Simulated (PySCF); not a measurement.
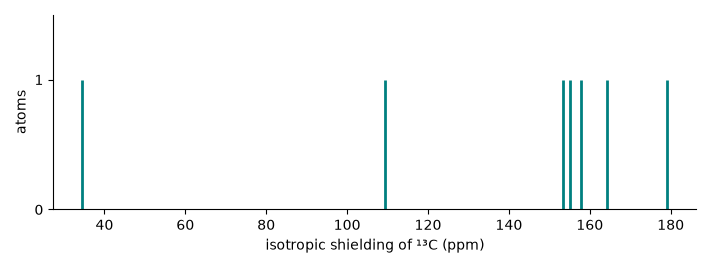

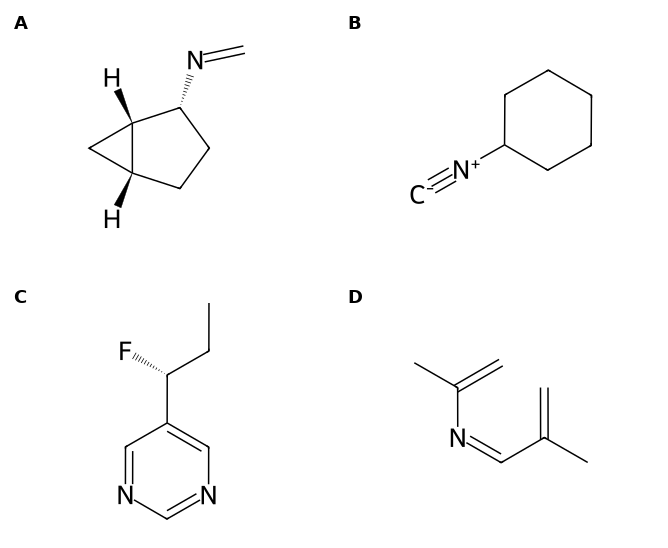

The sticks are computed shieldings of one of the molecules, for one fixed geometry (GFN2-xTB) with near-equal lines merged to their mean. Low shielding means a high chemical shift. Method: GIAO PBE0/pcSseg-1 NMR shielding, non-relativistic, gas phase (PySCF 2.14.0).

**Match the spectrum to a structure.**

A, `C=N[C@@H]1CC[C@@H]2C[C@@H]21`. Its 7 C atoms give lines at 34.6, 109.3, 153.3, 155.2, 157.7, 164.1, 179.1 ppm.

Timing: 4 timed runs behind this (PBE0/pcSseg-1 NMR shielding; inputs of 19 atoms) took 27 to 40 s of wall time each, on one thread (processor not recorded).
